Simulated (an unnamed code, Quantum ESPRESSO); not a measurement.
# RhAl(110), 4 layers against a metal electrode: the electrode's level over the Fermi level at a withheld member of a series

How the rows were computed: Quantum ESPRESSO 7.5, PBE, GBRV ultrasoft. The slab is relaxed neutral, then held. ESM with bc3: vacuum below and a metal electrode about 6 Å above the top atoms. Cold smearing of 0.02 Ry. Charges are set per cell from the starting area. The slabs take the lattice constants of the bulk relaxed by the same program. The series steps the charge of the slab (positive: electrons removed).

| charge of the slab | electrode's level over the Fermi level (eV) |
| --- | --- |
| 1 ×10¹³ e/cm² | 5.580 |
| 2 ×10¹³ e/cm² | 6.358 |
| 3 ×10¹³ e/cm² | 7.141 |
| 4.5 ×10¹³ e/cm² | 8.327 |
| 6 ×10¹³ e/cm² | 9.524 |
| 7 ×10¹³ e/cm² | 10.327 |

**Question.** What is the electrode's level over the Fermi level at 8 ×10¹³ e/cm²?

**Fit.** The rows at 6 ×10¹³ e/cm² and 7 ×10¹³ e/cm² give a slope of (10.327 − (9.524))/(7 − (6)) = 0.803, so a straight line gives 11.130 eV. A parabola through these and the row at 4.5 ×10¹³ e/cm² gives 11.134 eV.

What the calculation gave: 11.135 eV. The line misses by −0.005 and the parabola by −0.001 eV. Both misses are under 5 % of the step from the nearer row.

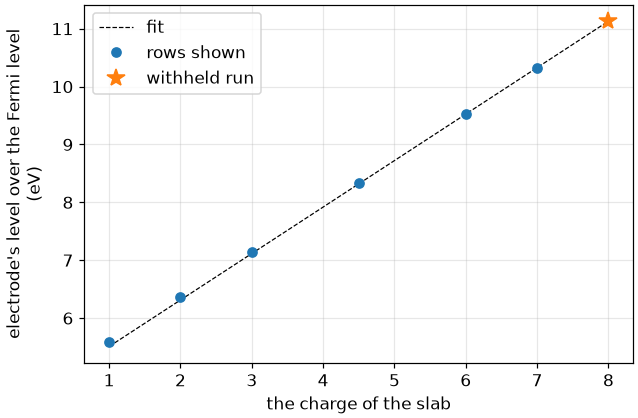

The rows shown, the fit and the withheld run.

Caveats: Vacuum fills the gap; ions don't answer the charge; added electrons can spill towards the electrode at the most negative charges. Members without a usable value, or on the other side of zero field or charge, are not listed.

Measured cost of this study's runs, whether or not they are used above (Quantum ESPRESSO's pw.x, SCF, PBE, AlRh, 8 atoms, k-mesh 10×8×1, cutoff 40 Ry): 10 runs, 2.4 to 5.1 min each, on 4 MPI ranks of Intel Xeon Platinum 8375C at 2.90GHz (Ice Lake), shared host.
